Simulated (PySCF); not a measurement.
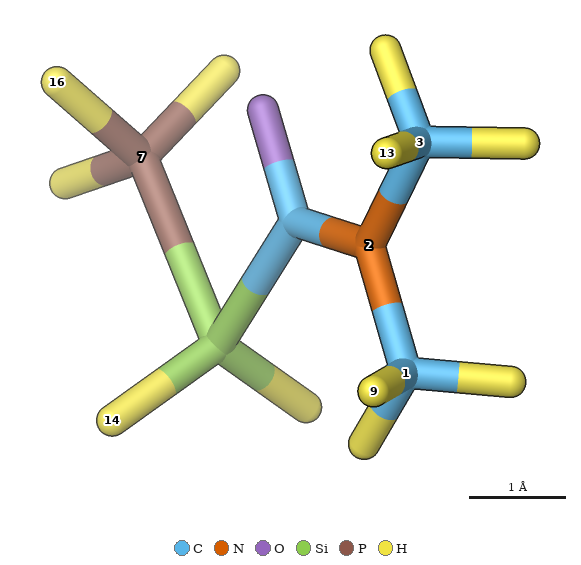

**Figure 1.** The input geometry (stick view, seen at a tilt; atoms are numbered from 1 in the order of the input).

# C3H11NOPSi (charge +1): NMR shielding calculation

- system: C3H11NOPSi, charge +1, SMILES CN(C)C(=O)[SiH2][PH3+]
- method: GIAO PBE0/pcSseg-1 NMR shielding, non-relativistic, gas phase (PySCF 2.14.0)

The geometry comes from this level: GFN2-xTB, NEB image 0 of 0 to 8. It belongs to a series of runs on one base structure; here: NEB image 0 of 0 to 8. Figures and captions count atoms from 1; the log counts them from 0 in places.

The input:
```
{"job": {"kind": "nmr", "xc": "PBE0", "basis": "pcSseg-1", "pop": false}, "charge": 1, "multiplicity": 1}
C     -1.660900    -1.440800    -0.349800
N     -1.149600    -0.231800     0.242000
C     -2.095300     0.525100     1.039800
C      0.084100     0.179200     0.085400
O      0.535100     1.231700     0.597600
Si     1.504300    -0.678300    -0.938500
P      2.627300     1.165000    -0.154200
H     -0.887300    -1.943500    -0.928400
H     -2.501600    -1.208100    -1.006300
H     -2.015700    -2.116500     0.430800
H     -1.602600     1.411800     1.431800
H     -2.455700    -0.086300     1.867000
H     -2.944300     0.823000     0.424700
H      1.371700    -0.609000    -2.392100
H      2.062300    -1.896600    -0.355800
H      2.285200     2.421800    -0.574200
H      3.952800     1.149300    -0.614200
H      2.881500     1.310300     1.182700
```

The first line tells a small driver script what to run in PySCF; the rest is the geometry in Å.

Hardware: 1 CPU thread, shared host.

Launch command:
```bash
OMP_NUM_THREADS=1 python <driver script> task.json out
```

The program's output:
```
coarse grid: 15480 points
cycle   1  E = -880.7317665105  dE =  1.158e+00  |g| = 7.949e-01  |ddm| = 3.690e+00
cycle   2  E = -880.0868102612  dE =  6.450e-01  |g| = 1.925e+00  |ddm| = 2.417e+00
cycle   3  E = -880.8512090299  dE = -7.644e-01  |g| = 1.728e-01  |ddm| = 1.994e+00
cycle   4  E = -880.8557849119  dE = -4.576e-03  |g| = 1.106e-01  |ddm| = 2.472e-01
cycle   5  E = -880.8585003407  dE = -2.715e-03  |g| = 2.636e-02  |ddm| = 8.856e-02
cycle   6  E = -880.8586345896  dE = -1.342e-04  |g| = 5.466e-03  |ddm| = 2.010e-02
cycle   7  E = -880.8586401255  dE = -5.536e-06  |g| = 1.183e-03  |ddm| = 3.508e-03
final grid: 138768 points
cycle   8  E = -880.9074499910  dE = -1.463e-05  |g| = 1.220e-02  |ddm| = 2.354e-02
cycle   9  E = -880.9073544258  dE =  9.557e-05  |g| = 2.512e-02  |ddm| = 2.680e-02
cycle  10  E = -880.9074787346  dE = -1.243e-04  |g| = 2.798e-03  |ddm| = 1.999e-02
cycle  11  E = -880.9074803937  dE = -1.659e-06  |g| = 2.023e-04  |ddm| = 2.059e-03
cycle  12  E = -880.9074804022  dE = -8.476e-09  |g| = 6.378e-05  |ddm| = 2.209e-04
cycle  13  E = -880.9074804028  dE = -5.407e-10  |g| = 3.817e-05  |ddm| = 6.797e-05
cycle  14  E = -880.9074804031  dE = -2.924e-10  |g| = 5.360e-06  |ddm| = 2.705e-05
```

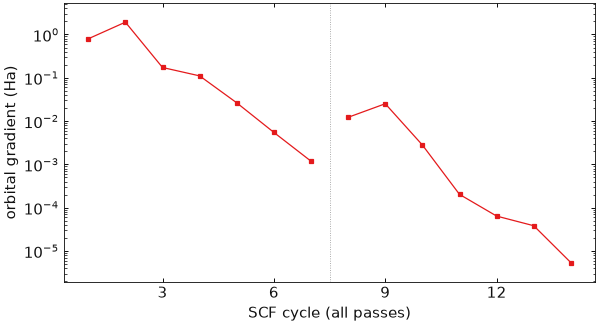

**Figure 2.** Convergence of the self-consistent field: orbital gradient against the SCF cycle. The dotted line marks the change from a coarse to the final integration grid. The first 7 cycles use a coarse grid, the final grid takes over at cycle 8, and the field converges after 14 cycles in all.

```
converged SCF energy = -880.9074804031

GIAO shielding tensors (ppm)
atom      isotropic    diamagn.    paramagn.     s11        s22        s33       span
  0 C      141.432     247.799    -106.367    113.149    126.870    184.277     71.128
  1 N      106.534     334.785    -228.251    -35.452    173.204    181.851    217.303
  2 C      151.236     247.033     -95.797    122.125    146.085    185.498     63.373
  3 C        8.466     258.833    -250.367    -56.851     -5.956     88.204    145.055
  4 O     -155.290     408.063    -563.353   -429.408   -126.750     90.288    519.695
  5 Si     319.899     880.997    -561.098    139.494    356.913    463.289    323.795
  6 P      526.246     965.727    -439.481    478.208    546.161    554.371     76.163
  7 H       29.367      31.551      -2.184     25.416     29.729     32.957      7.541
  8 H       28.126      29.210      -1.084     24.449     25.759     34.171      9.722
  9 H       28.127      29.212      -1.085     24.448     25.760     34.172      9.724
 10 H       27.182      31.069      -3.887     21.913     27.942     31.689      9.776
 11 H       28.924      29.020      -0.096     24.531     26.563     35.677     11.146
 12 H       28.927      29.022      -0.096     24.534     26.570     35.676     11.142
 13 H       24.955      28.196      -3.241     21.247     24.525     29.092      7.845
 14 H       24.955      28.195      -3.239     21.247     24.524     29.095      7.849
 15 H       26.226      28.574      -2.348     21.497     24.635     32.547     11.051
 16 H       27.602      25.031       2.571     22.938     23.365     36.504     13.566
 17 H       26.226      28.572      -2.346     21.498     24.632     32.546     11.048
```

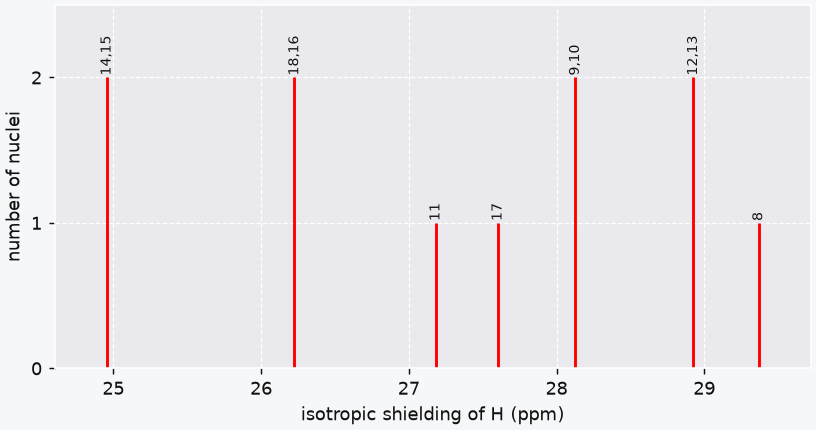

**Figure 3.** Isotropic shieldings of the hydrogen nuclei in this fixed geometry, labelled by atom number; shielding grows to the right, so chemical shift grows to the left. The least shielded is H14 (25.0 ppm), the most shielded H8 (29.4 ppm).

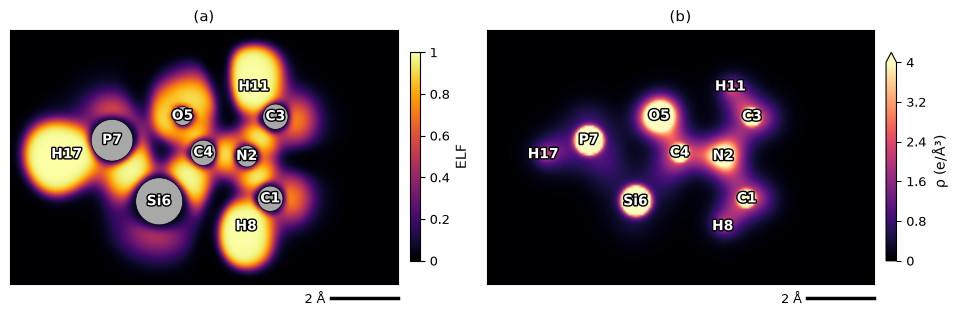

**Figure 4.** (a) electron localisation function; (b) total electron density on the plane of atoms N2, C1 and H8. Grey discs, where drawn, cover atomic cores. The section cuts through C, N, O, Si, P and H sites. C–O (1.25 Å): ρ is about 3 e/Å³ halfway; the ELF peaks at about 0.85 between the atoms; a double or triple bond. C–N (1.31 Å): ρ is about 2.6 e/Å³ halfway; the ELF peaks at about 0.90 between the atoms (a double or triple bond). C–Si (1.95 Å): ρ is about 0.87 e/Å³ halfway; the ELF peaks at about 0.95 between the atoms, as expected for localised, shared-pair bonding.

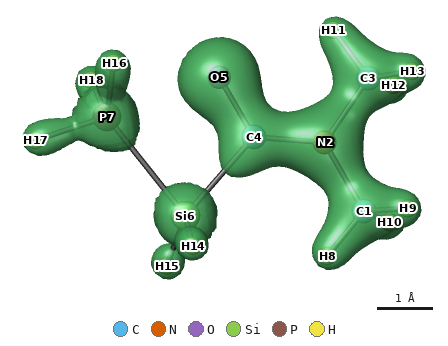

**Figure 5.** Isosurface of the total electron density at 1 e/Å³ (green), seen at a tilt. At this value the surface falls into five separate pieces. It is pinched off along the C–Si (1.95 Å) and Si–P (2.30 Å) contacts. On the grid the lowest density along these lines, outside the cores, is 2.6 e/Å³ (C–O, 1.25 Å), 2.4 e/Å³ (C–N, 1.31 Å), 0.73 e/Å³ (C–Si, 1.95 Å) and 0.59 e/Å³ (Si–P, 2.30 Å).

Summary:

```tsv
quantity	value
outcome	converged
total energy	−880.907480 hartree
HOMO	−11.69 eV
LUMO	−5.48 eV
isotropic shielding, C	8.5 to 151.2 ppm
isotropic shielding, N	106.5 ppm
isotropic shielding, O	−155.3 ppm
isotropic shielding, Si	319.9 ppm
isotropic shielding, P	526.2 ppm
wall time	1.8 min
peak memory	0.85 GiB
```

Hardware: one thread of Intel Xeon at 2.5 GHz. The machine was shared with other jobs.
